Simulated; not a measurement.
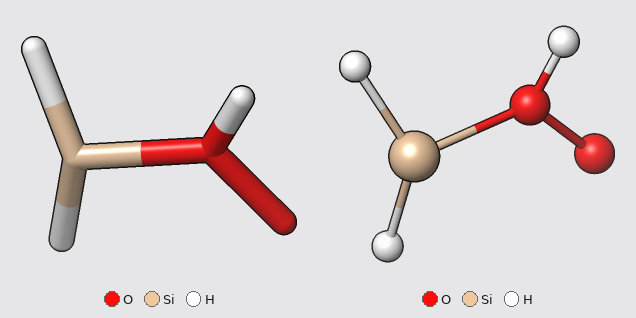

Two views of one molecule.

State: charge +1, singlet. The geometry was computed by an optimisation with PBE-D4/def2-SVP. No frequency run is at hand to confirm it as a minimum.

Describe the molecule.

The species is H3O2Si(+). This geometry has C1 symmetry. Coordination, clear cases only: 1 O trigonal planar.

Cost: the calculation behind this (6 atoms in its input) needed 9.5 s of wall time on 2 threads of Arm Neoverse V2. The host was shared with other jobs. The program was a development build.
